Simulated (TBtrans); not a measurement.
# Eigenchannels: H₂ in line between two Nb chains

The transmission of H₂ in line between two Nb chains is taken apart here into eigenchannels, independent ways through the junction (PBE in SIESTA and TBtrans, DZP basis). They are numbered by size at each energy, so that one number can stand for different waves at different energies. Both spins are treated alike.

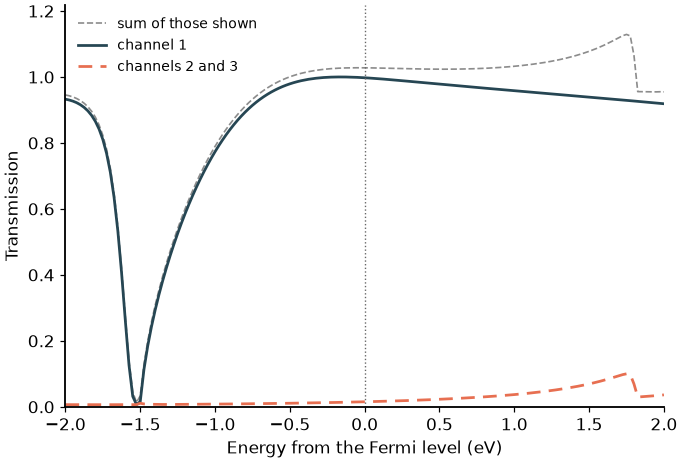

At the Fermi level channel 1, channel 2 and channel 3 pass 1.00, 0.02 and 0.02 of an electron wave for each spin; at low temperature practically all the current takes one of them. The leads are straight, evenly spaced chains, which a free chain of such atoms needn't be.

Values given without a source come from calculations.

Run time: 2.5 s on 4 MPI ranks of Arm Neoverse V2, shared host (TBtrans, transmission, PBE, Nb6H, 14 atoms, k-mesh 1×1×2, basis DZP, transverse mesh 1×1). The earlier runs whose files it reads are not counted.
